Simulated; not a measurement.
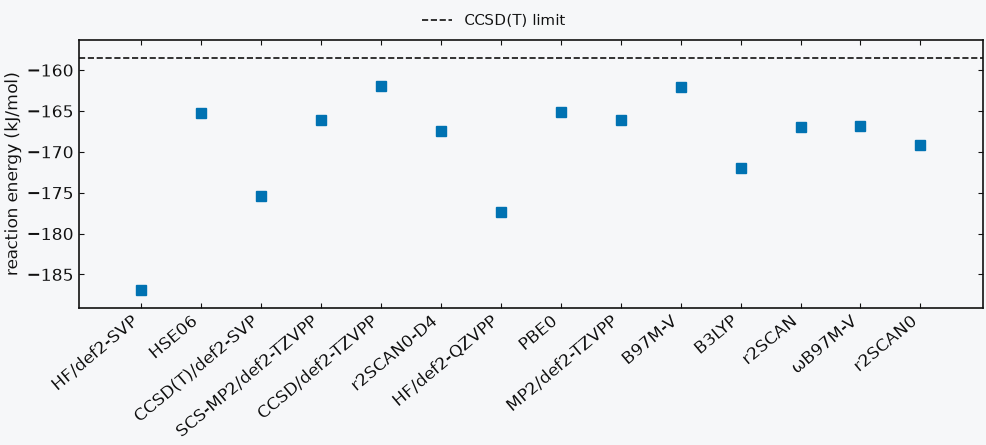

Electronic reaction energy of C₂H₇B₂ClO (CCB(O)BCl) + NH₃ (N) → BNH₃Cl (NBCl) + C₂H₇BO (CCBO) (SMILES in brackets) at several levels (functionals in def2-TZVPP unless a basis is named), isolated molecules at PBE0-D4 triple-zeta geometries, minima by their frequencies, no zero-point or thermal terms. The line is frozen-core CCSD(T) at the basis limit (MP2 extrapolated from triple and quadruple zeta, plus CCSD(T) less MP2 in a smaller set). No dispersion term is added to HSE06, PBE0, B3LYP, r2SCAN and r2SCAN0. The distance of HF/def2-SVP, CCSD(T)/def2-SVP, SCS-MP2/def2-TZVPP, CCSD/def2-TZVPP and MP2/def2-TZVPP to the limit includes basis error.

### What do zero-point energy and temperature add?

Zero-point change 3.3 kJ/mol; at 298.15 K and 1 bar the CCSD(T) limit plus thermal terms gives an enthalpy of reaction of −159.5 and a free energy of −159.1 kJ/mol (harmonic PBE0-D4 modes, ideal gas).

### Give the values.

```
             level  kJ/mol  less CCSD(T) limit
       HF/def2-SVP  −186.9               −28.3
             HSE06  −165.2                −6.7
  CCSD(T)/def2-SVP  −175.4               −16.9
SCS-MP2/def2-TZVPP  −166.1                −7.6
   CCSD/def2-TZVPP  −162.0                −3.5
        r2SCAN0-D4  −167.5                −8.9
     HF/def2-QZVPP  −177.3               −18.8
              PBE0  −165.1                −6.6
    MP2/def2-TZVPP  −166.1                −7.5
            B97M-V  −162.0                −3.5
             B3LYP  −172.0               −13.5
            r2SCAN  −167.0                −8.4
           ωB97M-V  −166.9                −8.3
           r2SCAN0  −169.1               −10.6
     CCSD(T) limit  −158.5                 0.0
```

Caveats: one conformer of each flexible molecule.
